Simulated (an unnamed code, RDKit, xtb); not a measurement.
# C4H11NSi2: which of the isomers drawn lies lowest?

A sample of isomers of C4H11NSi2 is drawn. Aim: find which of them has the lowest free energy at 298.15 K, then its properties. The sample is small against all isomers, and the most stable one of this formula need not be in it.

The funnel: GFN2-xTB relaxations, single points with a density functional, relaxations at B3LYP-D3(BJ)/def2-SVP, harmonic vibrations (at GFN2-xTB), and a last energy at a higher level. All values are calculated.

**1. Possible bonding patterns**

Isomers were taken from a list of plausible structures; this is a sample, not all of them. That gives 14 candidates.

| label | SMILES | spin |
| --- | --- | --- |
| c009 | C#C[SiH2][SiH2]CCN | singlet |
| c146 | C#CCC[SiH2]N[SiH3] | singlet |
| c216 | C#C[C@@H](C)[SiH2][SiH2]N | singlet |
| c240 | N[Si@@H]1C[SiH2]C12CC2 | singlet |
| c345 | C=CN1[SiH2]CC[SiH2]1 | singlet |
| c591 | C[C@H](C#N)C([SiH3])[SiH3] | singlet |
| c665 | C#C[Si@H](N)CC[SiH3] | singlet |
| c724 | CC#C[C@@H]([SiH3])N[SiH3] | singlet |
| c770 | C#C[C@@H](C)[SiH2]N[SiH3] | singlet |
| c817 | CC#C[Si@H]([SiH3])NC | singlet |
| c822 | C=C[Si@@H]1CN[SiH2]C1 | singlet |
| c857 | C=C1CN([SiH2]C)[SiH2]1 | singlet |
| c948 | C#C[Si@H](N)[SiH](C)C | singlet |
| c995 | CCC[Si@H]([SiH3])C#N | singlet |

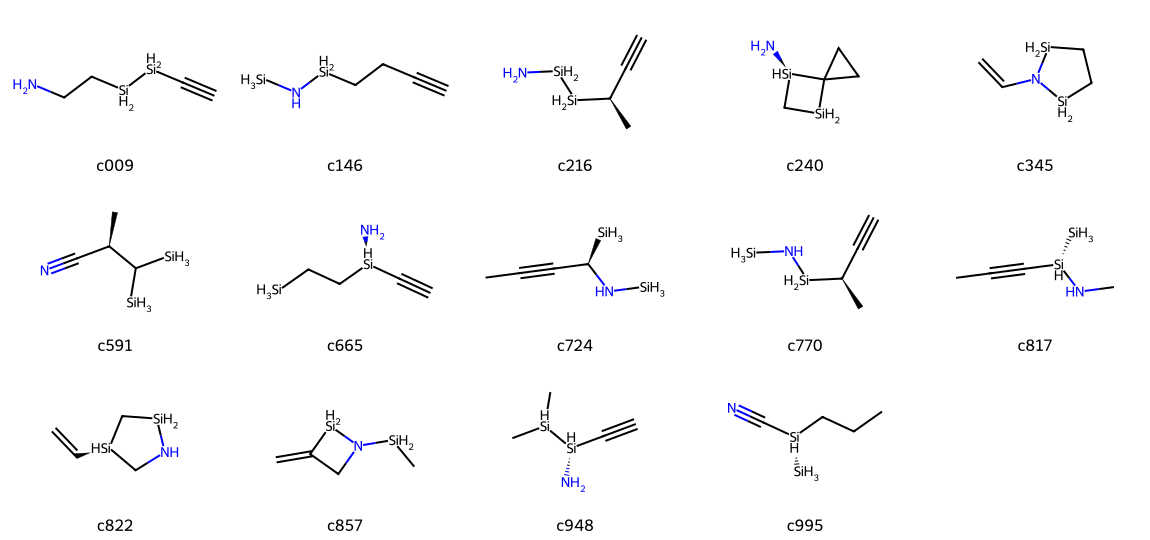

Structural formulas of the candidates.

Candidates are built by distance geometry, with a force field where one applies, in up to four conformers (letters a to d).

**2. Search with GFN2-xTB**

All 45 starts are relaxed the same way. One of them, c857b (taken from a list of plausible isomers, embedded by distance geometry and MMFF94), in full:

start.xyz

```xyz
18
c857b
C      0.567352     1.561763    -2.857623
C      0.776178     1.277776    -1.535249
C      0.264829     1.839667    -0.229533
C      1.220001    -1.141751     2.874988
N      0.691665     0.619887     0.520649
Si     1.185325     0.582459     2.152069
Si     1.789694    -0.022475    -0.582841
H     -0.074230     2.413786    -3.085144
H      1.039600     1.012194    -3.619710
H      0.768381     2.773693     0.097722
H     -0.762416     2.078601    -0.212844
H      2.561916     1.149917     2.196482
H      0.301346     1.474468     2.891193
H      1.491538    -1.080111     3.919238
H      0.157403    -1.543991     2.787130
H      1.888428    -1.783795     2.378901
H      1.477651    -1.426617    -0.900070
H      3.135554     0.378837    -0.314154
```

On the command line:

```sh
$ xtb start.xyz --gfn 2 --opt
```

Standard output, shortened:

```text
* xtb version 6.7.1
[...]
          :  # basis functions                  51          :
[...]
          :  # electrons                        40          :
[...]
          :  Hamiltonian                  GFN2-xTB          :
[...]
          :  net charge                          0          :
          :  unpaired electrons                  0          :
[...]
   *** convergence criteria satisfied after 15 iterations ***
[...]
   *** GEOMETRY OPTIMIZATION CONVERGED AFTER 35 ITERATIONS ***
[...]
   *** convergence criteria satisfied after 3 iterations ***
[...]
         ::                     SUMMARY                     ::
         :::::::::::::::::::::::::::::::::::::::::::::::::::::
         :: total energy             -20.544341729256 Eh    ::
         :: gradient norm              0.000184441804 Eh/a0 ::
         :: HOMO-LUMO gap              3.623917346792 eV    ::
         ::.................................................::
         :: SCC energy               -20.835668860763 Eh    ::
         :: -> isotropic ES            0.040436332544 Eh    ::
         :: -> anisotropic ES          0.007885600260 Eh    ::
         :: -> anisotropic XC          0.008336652620 Eh    ::
         :: -> dispersion             -0.014285446895 Eh    ::
         :: repulsion energy           0.291327131507 Eh    ::
         :: add. restraining           0.000000000000 Eh    ::
         :: total charge               0.000000000000 e     ::
         :::::::::::::::::::::::::::::::::::::::::::::::::::::
[...]
        20        2.0000           -0.3581061              -9.7446 (HOMO)
        21                         -0.2249296              -6.1206 (LUMO)
[...]
     #   Z          covCN         q      C6AA      α(0)
     1   6          2.836    -0.093    30.327     9.025
     2   6          2.891    -0.101    30.545     9.061
     3   6          4.156     0.015    20.236     6.389
     4   6          3.651    -0.204    24.889     7.165
     5   7          2.604    -0.383    29.923     8.124
     6  14          3.587     0.483    98.703    19.093
     7  14          3.961     0.504    96.594    18.795
     8   1          0.926     0.033     2.537     2.491
     9   1          0.926     0.029     2.595     2.519
    10   1          0.924     0.013     2.842     2.636
    11   1          0.924     0.014     2.824     2.628
    12   1          0.915    -0.100     5.570     3.691
    13   1          0.916    -0.100     5.571     3.692
    14   1          0.925     0.012     2.860     2.644
[...]
molecular dipole:
                 x           y           z       tot (Debye)
 q only:        0.130      -0.248      -0.258
   full:        0.090      -0.190      -0.159       0.670
molecular quadrupole (traceless):
[...]
          | TOTAL ENERGY              -20.544341729256 Eh   |
          | GRADIENT NORM               0.000184441804 Eh/α |
          | HOMO-LUMO GAP               3.623917346792 eV   |
           -------------------------------------------------
[...]
```

**3. The minima found**

45 of the 45 relaxations converged. 45 distinct structures remain, the lowest 22 here:

| label | start | SMILES after | spin | energy (kcal/mol) |
| --- | --- | --- | --- | --- |
| c345a | drawn | C=CN1[SiH2]CC[SiH2]1 | singlet | 0.0 |
| c857b | drawn | C=C1CN([SiH2]C)[SiH2]1 | singlet | 16.9 |
| c857a | drawn | C=C1CN([SiH2]C)[SiH2]1 | singlet | 18.2 |
| c770b | drawn | C#C[C@@H](C)[SiH2]N[SiH3] | singlet | 27.8 |
| c770a | drawn | C#C[C@@H](C)[SiH2]N[SiH3] | singlet | 28.2 |
| c770d | drawn | C#C[C@@H](C)[SiH2]N[SiH3] | singlet | 28.5 |
| c770c | drawn | C#C[C@@H](C)[SiH2]N[SiH3] | singlet | 28.9 |
| c146c | drawn | C#CCC[SiH2]N[SiH3] | singlet | 29.2 |
| c146a | drawn | C#CCC[SiH2]N[SiH3] | singlet | 29.5 |
| c146d | drawn | C#CCC[SiH2]N[SiH3] | singlet | 29.8 |
| c146b | drawn | C#CCC[SiH2]N[SiH3] | singlet | 30.3 |
| c822c | drawn | C=C[Si@@H]1CN[SiH2]C1 | singlet | 38.1 |
| c822a | drawn | C=C[Si@@H]1CN[SiH2]C1 | singlet | 38.3 |
| c822b | drawn | C=C[Si@@H]1CN[SiH2]C1 | singlet | 38.3 |
| c724a | drawn | CC#C[C@@H]([SiH3])N[SiH3] | singlet | 38.6 |
| c591b | drawn | C[C@H](C#N)C([SiH3])[SiH3] | singlet | 38.9 |
| c724b | drawn | CC#C[C@@H]([SiH3])N[SiH3] | singlet | 39.3 |
| c591a | drawn | C[C@H](C#N)C([SiH3])[SiH3] | singlet | 39.3 |
| c591c | drawn | C[C@H](C#N)C([SiH3])[SiH3] | singlet | 39.4 |
| c724c | drawn | CC#C[C@@H]([SiH3])N[SiH3] | singlet | 40.0 |
| c240a | drawn | N[Si@@H]1C[SiH2]C12CC2 | singlet | 43.0 |
| c817b | drawn | CC#C[Si@H]([SiH3])NC | singlet | 50.2 |

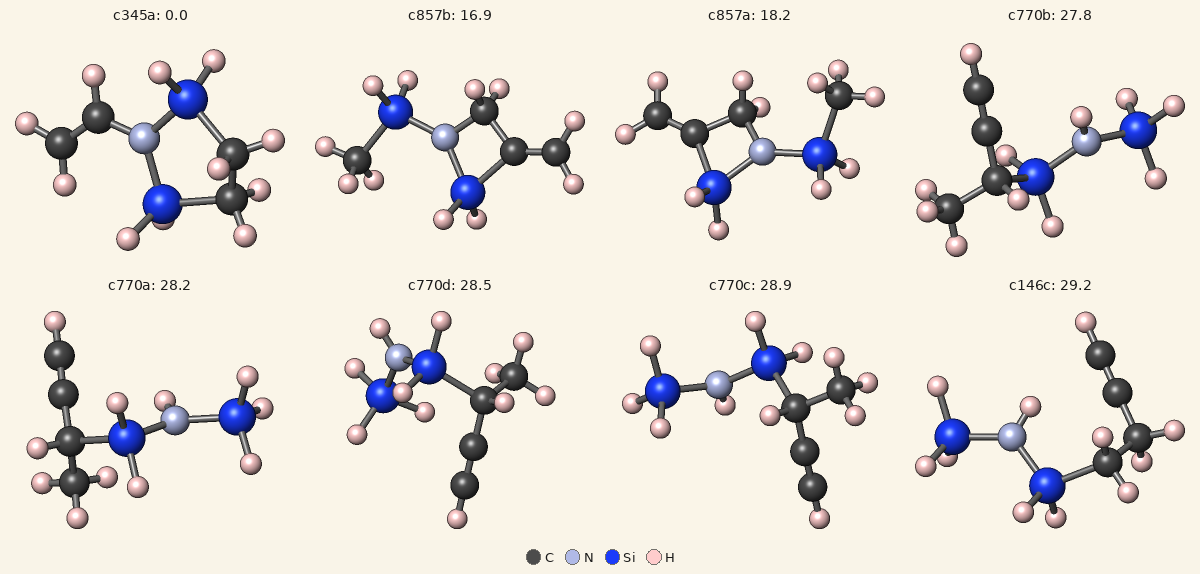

The 8 lowest minima that did not fall apart, with their GFN2-xTB energies in kcal/mol.

**4. Single points on the low minima**

A choice of the minima (the low ones first, few conformers of a pattern, up to a cap) and the lowest that fell apart get a single point at r2SCAN-D4/def2-SVP on the tight-binding geometry, and one at HF/STO-3G for comparison. The lowest singlets are also tried as triplets at the same geometry (label ending in t). Within 30 kcal/mol but not screened, among others: c770d, c770c, c146d. The first, c345a:

input.yaml

```yaml
crystal:
  periodic: [false, false, false]
  atoms:
    - symbol: C
      position_ang: [-0.377354, 2.200895, -1.686445]
    - symbol: C
      position_ang: [-0.321862, 1.006106, -1.115098]
    - symbol: C
      position_ang: [2.282834, 0.548766, 2.012684]
    - symbol: C
      position_ang: [2.106870, -0.903174, 1.557814]
    - symbol: N
      position_ang: [0.544691, 0.621448, -0.114554]
    - symbol: Si
      position_ang: [1.704336, 1.706108, 0.621116]
    - symbol: Si
      position_ang: [0.541676, -1.017861, 0.492494]
    - symbol: H
      position_ang: [0.284560, 2.998505, -1.400512]
    - symbol: H
      position_ang: [-1.091570, 2.409625, -2.461258]
    - symbol: H
      position_ang: [-1.000065, 0.222921, -1.431305]
    - symbol: H
      position_ang: [2.767293, 2.043383, -0.333802]
    - symbol: H
      position_ang: [1.049212, 2.909797, 1.139731]
    - symbol: H
      position_ang: [1.670235, 0.722439, 2.898322]
    - symbol: H
      position_ang: [3.313382, 0.740095, 2.311808]
    - symbol: H
      position_ang: [2.970694, -1.198355, 0.959831]
    - symbol: H
      position_ang: [2.081326, -1.579751, 2.412319]
    - symbol: H
      position_ang: [-0.684360, -1.270494, 1.261916]
    - symbol: H
      position_ang: [0.653496, -1.968914, -0.617728]
basis:
  gaussian:
    orbitals: def2-SVP
total_charge: 0
hamiltonian:
  xc: r2scan
  dispersion: d4
scf:
  lower_state_search: off
```

On the command line:

```sh
$ dft run input.yaml --threads 4 --pin off --max-ram 7830MiB --events-out events.jsonl --progress --plain --runs-dir runs
```

Standard output, shortened:

```text
Warning: RAYON_NUM_THREADS=4 ignored (pool sized by the plan → 4); use --threads N
Functional definition: r2SCAN
  name "r2SCAN"
[...]
1834 factors; their error is unknown
[...]
mean field -21559.14868638 eV, -792.2841009088 hartree, gradient 6.3e-6 eV, S^2 0.000000; 0 other end points of the search recorded, 0 dependent functions left out
reference -21559.14869930 eV, -792.2841013834 hartree; 35, 35 occupied and 126, 126 virtual orbitals, 1834 factors
Total energy: -21559.28670650 eV, -792.2891730544 hartree
Checks for a lower state left out: stability, starts, cluster_reference, orbital_swaps, neighbouring_geometries, increment
```

It took 2.9 s on 4 threads of Arm Neoverse V1, shared host; peak memory 0.23 GiB.

Relative energies in kcal/mol, each column from its lowest structure that stays in one piece:

| label | SMILES | spin | GFN2-xTB | HF/STO-3G | r2SCAN-D4/def2-SVP |
| --- | --- | --- | --- | --- | --- |
| c345a | C=CN1[SiH2]CC[SiH2]1 | singlet | 0.0 | 0.0 | 0.0 |
| c857b | C=C1CN([SiH2]C)[SiH2]1 | singlet | 16.9 | 27.3 | 22.1 |
| c857a | C=C1CN([SiH2]C)[SiH2]1 | singlet | 18.2 | 27.4 | 22.6 |
| c770a | C#C[C@@H](C)[SiH2]N[SiH3] | singlet | 28.2 | 52.6 | 38.9 |
| c770b | C#C[C@@H](C)[SiH2]N[SiH3] | singlet | 27.8 | 52.5 | 39.3 |
| c146c | C#CCC[SiH2]N[SiH3] | singlet | 29.2 | 54.0 | 40.1 |
| c146a | C#CCC[SiH2]N[SiH3] | singlet | 29.5 | 53.6 | 40.4 |
| c345at | C=CN1[SiH2]CC[SiH2]1 | triplet | – | – | 91.6 |
| c857bt | C=C1CN([SiH2]C)[SiH2]1 | triplet | – | – | 112.6 |

**5. Refinement at B3LYP-D3(BJ)/def2-SVP**

3 candidates are relaxed at B3LYP-D3(BJ)/def2-SVP (chosen among the lowest in one piece, one conformer a pattern). The first, c345a:

input.yaml: that of step 4 with these lines changed.

```diff
@@ -11,3 +11,3 @@
       position_ang: [2.106870, -0.903174, 1.557814]
-    - symbol: N
+    - symbol: "N"
       position_ang: [0.544691, 0.621448, -0.114554]
@@ -40,9 +40,6 @@
 basis:
-  gaussian:
-    orbitals: def2-SVP
+  gaussian: {orbitals: def2-SVP}
 total_charge: 0
-hamiltonian:
-  xc: r2scan
-  dispersion: d4
-scf:
-  lower_state_search: off
+hamiltonian: {xc: {name: B3LYP}, dispersion: d3bj}
+scf: {lower_state_search: "off"}
+relax: {f_tol: 0.006}
```

On the command line:

```sh
$ dft run input.yaml --threads 4 --pin off --max-ram 7830MiB --events-out events.jsonl --progress --plain --runs-dir runs
```

Standard output:

```text
Warning: RAYON_NUM_THREADS=4 ignored (pool sized by the plan → 4); use --threads N
The last accepted step is kept in runs//last_step.txt (removed where the run ends without a failure and the disk answers)
Functional definition: B3LYP
  name "B3LYP"
  parameter a0 = 0.2
  parameter ax = 0.72
  parameter ac = 0.81
  exchange = (1 - a0 - ax)*slater_x + ax*b88_x + a0*exact_x
  correlation = (1 - ac)*vwn_rpa_c + ac*lyp_c
these checks for a lower state are left out or cut short: stability, starts, cluster_reference, orbital_swaps, neighbouring_geometries, increment
1770 factors; integrals over basis functions are off by at most 3.5e-4 eV
mean field evaluation 1: about -21551.8898 eV, gradient 7.4e1 eV
mean field evaluation 2: about -21539.6077 eV, gradient 1.0e2 eV
mean field evaluation 4: about -21565.0522 eV, gradient 8.0e0 eV
mean field evaluation 8: about -21565.2318 eV, gradient 6.4e-1 eV
mean field evaluation 16: about -21565.2327 eV, gradient 3.7e-5 eV
mean field -21565.23274444 eV, -792.5076859185 hartree, gradient 5.0e-6 eV, S^2 0.000000; 0 other end points of the search recorded, 0 dependent functions left out
the calculation of the forces begins
reference -21565.23305467 eV, -792.5076973190 hartree; 35, 35 occupied and 126, 126 virtual orbitals, 1770 factors
relax step   1: F+E_penalty+E_count = -21566.17732436 eV  Δ(F+E_penalty+E_count) = +0.000e0 eV  max|allowed force component| = 6.823e-1 eV/Å  Δτ_max = 0.0000 Å  (16 SCF iters, accepted)
these checks for a lower state are left out or cut short: stability, starts, cluster_reference, orbital_swaps, neighbouring_geometries, increment
1770 factors; integrals over basis functions are off by at most 3.7e-4 eV
mean field -21565.36368242 eV, -792.5124978004 hartree, gradient 2.7e-6 eV, S^2 0.000000; 0 other end points of the search recorded, 0 dependent functions left out
the calculation of the forces begins
reference -21565.36399743 eV, -792.5125093770 hartree; 35, 35 occupied and 126, 126 virtual orbitals, 1770 factors
relax step   2: F+E_penalty+E_count = -21566.29677111 eV  Δ(F+E_penalty+E_count) = -1.194e-1 eV  max|allowed force component| = 1.818e-1 eV/Å  Δτ_max = 0.0583 Å  (19 SCF iters, accepted)
these checks for a lower state are left out or cut short: stability, starts, cluster_reference, orbital_swaps, neighbouring_geometries, increment
1770 factors; integrals over basis functions are off by at most 3.7e-4 eV
mean field evaluation 32: about -21565.3757 eV, gradient 2.1e-6 eV
mean field -21565.37574884 eV, -792.5129412333 hartree, gradient 2.1e-6 eV, S^2 0.000000; 0 other end points of the search recorded, 0 dependent functions left out
the calculation of the forces begins
reference -21565.37606458 eV, -792.5129528365 hartree; 35, 35 occupied and 126, 126 virtual orbitals, 1770 factors
relax step   3: F+E_penalty+E_count = -21566.30604022 eV  Δ(F+E_penalty+E_count) = -9.269e-3 eV  max|allowed force component| = 6.963e-2 eV/Å  Δτ_max = 0.0280 Å  (21 SCF iters, accepted)
[... 5 lines left out ...]
relax step   4: F+E_penalty+E_count = -21566.30690366 eV  Δ(F+E_penalty+E_count) = -8.634e-4 eV  max|allowed force component| = 3.736e-2 eV/Å  Δτ_max = 0.0110 Å  (14 SCF iters, accepted)
[... 5 lines left out ...]
relax step   5: F+E_penalty+E_count = -21566.30744512 eV  Δ(F+E_penalty+E_count) = -5.415e-4 eV  max|allowed force component| = 3.168e-2 eV/Å  Δτ_max = 0.0189 Å  (20 SCF iters, accepted)
[... 5 lines left out ...]
relax step   6: F+E_penalty+E_count = -21566.30774492 eV  Δ(F+E_penalty+E_count) = -2.998e-4 eV  max|allowed force component| = 2.249e-2 eV/Å  Δτ_max = 0.0185 Å  (14 SCF iters, accepted)
[... 5 lines left out ...]
relax step   7: F+E_penalty+E_count = -21566.30786505 eV  Δ(F+E_penalty+E_count) = -1.201e-4 eV  max|allowed force component| = 1.314e-2 eV/Å  Δτ_max = 0.0131 Å  (14 SCF iters, accepted)
[... 6 lines left out ...]
relax step   8: F+E_penalty+E_count = -21566.30790656 eV  Δ(F+E_penalty+E_count) = -4.151e-5 eV  max|allowed force component| = 1.116e-2 eV/Å  Δτ_max = 0.0060 Å  (13 SCF iters, accepted)
[... 5 lines left out ...]
relax step   9: F+E_penalty+E_count = -21566.30793191 eV  Δ(F+E_penalty+E_count) = -2.534e-5 eV  max|allowed force component| = 6.828e-3 eV/Å  Δτ_max = 0.0042 Å  (13 SCF iters, accepted)
these checks for a lower state are left out or cut short: stability, starts, cluster_reference, orbital_swaps, neighbouring_geometries, increment
1770 factors; integrals over basis functions are off by at most 3.7e-4 eV
mean field -21565.37663233 eV, -792.5129737008 hartree, gradient 2.5e-6 eV, S^2 0.000000; 0 other end points of the search recorded, 0 dependent functions left out
the calculation of the forces begins
reference -21565.37694749 eV, -792.5129852828 hartree; 35, 35 occupied and 126, 126 virtual orbitals, 1770 factors
relax step  10: F+E_penalty+E_count = -21566.30794679 eV  Δ(F+E_penalty+E_count) = -1.489e-5 eV  max|allowed force component| = 4.904e-3 eV/Å  Δτ_max = 0.0071 Å  (13 SCF iters, accepted)
Total energy: -21566.30826196 eV, -792.5472104581 hartree
Atom 0 at    -0.383630     2.230477    -1.733887 Å, force     0.000657     0.004904     0.001793 eV/Å
Atom 1 at    -0.329869     1.019056    -1.156516 Å, force     0.002613    -0.002553     0.001620 eV/Å
Atom 2 at     2.290520     0.539326     2.039452 Å, force    -0.000948     0.004763     0.001078 eV/Å
Atom 3 at     2.135393    -0.924944     1.551756 Å, force    -0.001584    -0.001411    -0.002127 eV/Å
Atom 4 at     0.520638     0.620702    -0.119956 Å, force    -0.003505    -0.001538    -0.001466 eV/Å
Atom 5 at     1.701492     1.692190     0.653562 Å, force     0.001070    -0.000962    -0.001703 eV/Å
Atom 6 at     0.541652    -1.021823     0.535506 Å, force    -0.000520     0.000909    -0.000325 eV/Å
Atom 7 at     0.261686     3.058704    -1.427099 Å, force    -0.001012    -0.001533    -0.001332 eV/Å
Atom 8 at    -1.090938     2.419964    -2.542315 Å, force     0.000219    -0.001256     0.001076 eV/Å
Atom 9 at    -1.008654     0.235914    -1.518171 Å, force     0.001614     0.000493    -0.000191 eV/Å
Atom 10 at     2.784840     2.080285    -0.298910 Å, force    -0.000642    -0.000178     0.000608 eV/Å
Atom 11 at     1.066083     2.942569     1.160422 Å, force     0.000375    -0.001141     0.000201 eV/Å
Atom 12 at     1.642239     0.717514     2.915110 Å, force     0.001135    -0.000961     0.000092 eV/Å
Atom 13 at     3.320459     0.759447     2.365231 Å, force    -0.000389     0.000018    -0.000591 eV/Å
Atom 14 at     2.971462    -1.192953     0.882573 Å, force     0.000425    -0.000185     0.000646 eV/Å
Atom 15 at     2.158259    -1.644390     2.386607 Å, force    -0.000353     0.000225     0.000318 eV/Å
Atom 16 at    -0.663552    -1.306075     1.374458 Å, force     0.000566     0.000168     0.000419 eV/Å
Atom 17 at     0.577315    -2.034422    -0.560492 Å, force     0.000280     0.000238    -0.000115 eV/Å
Dipole moment:     0.174073    -0.178191     0.227300 e Å
Checks for a lower state left out: stability, starts, cluster_reference, orbital_swaps, neighbouring_geometries, increment
```

It took 32 s on 4 threads of Arm Neoverse V1, shared host; peak memory 0.45 GiB.

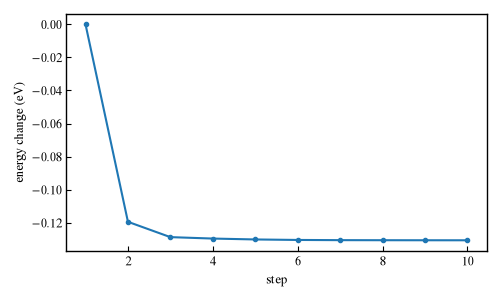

Energy along the run, all evaluated steps.

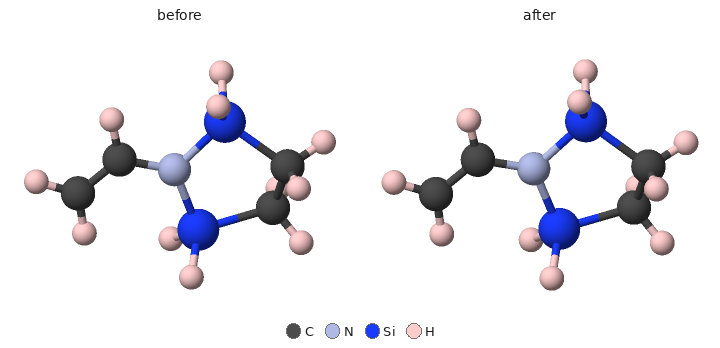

Before and after, at one scale.

After the run. Some bond lengths: C1–C2 1.343 Å, C3–C4 1.551 Å, C2–N5 1.399 Å, C3–Si6 1.897 Å, N5–Si6 1.772 Å, C4–Si7 1.893 Å, N5–Si7 1.769 Å, C1–H8 1.094 Å, C1–H9 1.091 Å, C2–H10 1.098 Å, Si6–H11 1.494 Å, Si6–H12 1.491 Å, C3–H13 1.104 Å, C3–H14 1.102 Å, C4–H15 1.104 Å, C4–H16 1.102 Å. Some angles: C1–C2–N5 126.9°, C3–C4–Si7 107.5°, C4–C3–Si6 108.2°, C2–N5–Si6 123.8°, C2–N5–Si7 123.1°, Si6–N5–Si7 113.1°, C3–Si6–N5 99.1°, C4–Si7–N5 99.3°, C1–C2–H10 118.5°, N5–C2–H10 114.6°.

**6. The relaxed candidates**

| label | spin | r2SCAN-D4/def2-SVP (kcal/mol) | B3LYP-D3(BJ)/def2-SVP, relaxed (kcal/mol) | time |
| --- | --- | --- | --- | --- |
| c345a | singlet | 0.0 | 0.0 | 32 s |
| c857b | singlet | 22.1 | 20.9 | 46 s |
| c770a | singlet | 38.9 | 34.8 | 65 s |

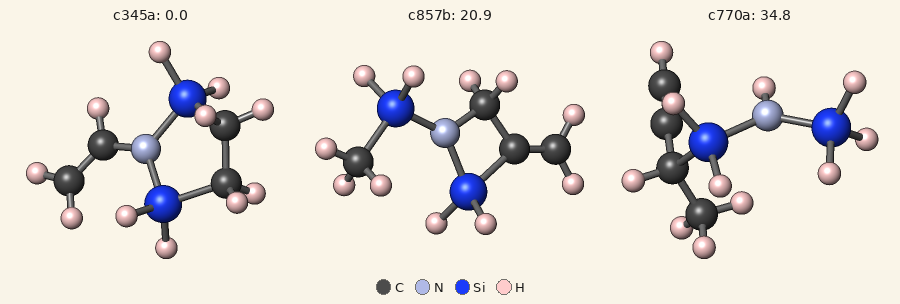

The relaxed structures, with energies at B3LYP-D3(BJ)/def2-SVP in kcal/mol.

(Continued in part 2 of 2.)
